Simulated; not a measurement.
# RbH (model cell, started as wurtzite): vibrational entropy S against temperature, fitted and tested on a withheld row

System: RbH (model cell, started as wurtzite), 2 Rb and 2 H in the cell, space group P6_3/mmc. Cell as run: a = 4.955, b = 4.955, c = 5.890 Å, angles 90.0, 90.0, 120.0°, 4 atoms. From the study “RbH (model cell, started as wurtzite): from the cell to its phonons”.

Method: DFT PBEsol, scalar-relativistic, plane waves, PAW. Settings shared by all rows: cutoff 420 eV, 6×6×4 k-mesh, 2×2×2 q-mesh, fixed occupations. The program's warnings: phonon interpolation lacks quadrupole term. Without the field, the optical modes at Γ span 55 to 568 cm⁻¹. With the macroscopic field of the longitudinal modes the top of the zone-centre spectrum lies at 728 cm⁻¹, against 568 cm⁻¹ without it. The starting cell was built on a prototype and not taken from a measurement, so the phase need not exist. These are harmonic frequencies at zero temperature: anharmonic shifts, linewidths and thermal expansion are left out.

Harmonic thermodynamic functions per atom, from the density of states. Interpolated from a 2×2×2 q mesh.

Results; the value marked ? is withheld:

```tsv
temperature (K)	vibrational entropy S (J/mol-atom/K)
0	0.00
50	8.02
100	15.61
200	25.12
300	32.32
400	38.20
500	?
600	47.26
700	50.87
800	54.04
900	56.87
1000	59.42
```

**Question.** Choose a law, fit it, and give the withheld vibrational entropy S (temperature = 500 K).

**Law.** At high temperature the harmonic entropy is S = 3R [ln(T/θ₀) + 1] + b/T², with kθ₀ the geometric mean of ħω, so S − 3R ln T is a straight line in 1/T² (3R = 24.943 J/(mol K), T in K). Only rows from 300 K up are used. In symbols, S − 3R ln T = c0 + c1 (10⁴/T²), with vibrational entropy S in J/mol-atom/K.

**Fit.** Least squares on 7 rows: the means are 0.0371096 for 10⁴/T² and -112.06 for S − 3R ln T; the sums about the means are Sxx = 0.00829651 and Sxy = 0.241287. So c1 = Sxy/Sxx = 29.083 and c0 = -112.06 − c1 × 0.0371096 = -113.139.

```tsv
temperature (K)	10⁴/T²	S − 3R ln T	computed	fit	computed − fit
300	0.11111	-109.9517	32.32	32.364	-0.044
400	0.0625	-111.2475	38.20	38.126	0.074
600	0.027778	-112.3012	47.26	47.230	0.030
700	0.020408	-112.5362	50.87	50.861	0.009
800	0.015625	-112.6969	54.04	54.052	-0.012
900	0.012346	-112.8049	56.87	56.895	-0.025
1000	0.01	-112.8829	59.42	59.455	-0.035
```

The intercept is 3R (1 − ln θ₀), so θ₀ = exp(1 − c0/3R) = 254 K, or 176 cm⁻¹.

**Prediction.** At temperature = 500 K, 10⁴/T² = 0.04, the fit gives S − 3R ln T = -111.9757, so the law predicts 43.038 J/mol-atom/K. The computed value is 43.10 J/mol-atom/K, 0.062 above the prediction (0.1 % of it). The row lies between fitted rows, so this is an interpolation.

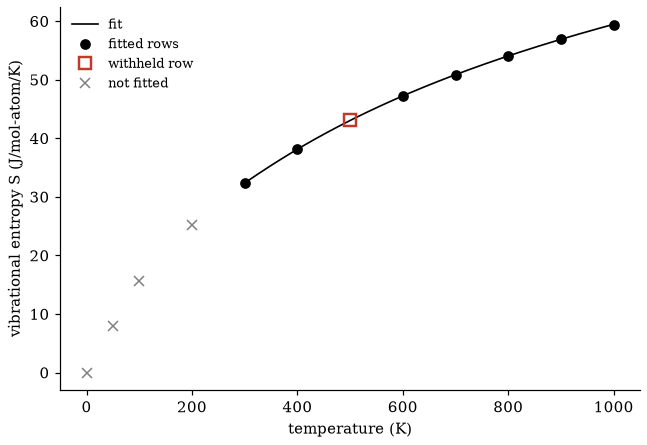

The rows, the fitted law and the withheld row.

Measured cost: 24 s on 4 threads of Intel Xeon Platinum 8488C (Sapphire Rapids), shared host (DFPT phonons, PBEsol, RbH, 4 atoms, k-mesh 6×6×4, cutoff 420 eV, q-mesh 2×2×2).

[Logs are printed without paths, hosts, clocks, repeated set-up lines and the standing remarks that a program may print on its own settings, such as how far it seeks lower states.]

[Hosts, paths, dates, database ids (printed as entryN), source tags and the programs' standing remarks are cut or masked in the printed files.]
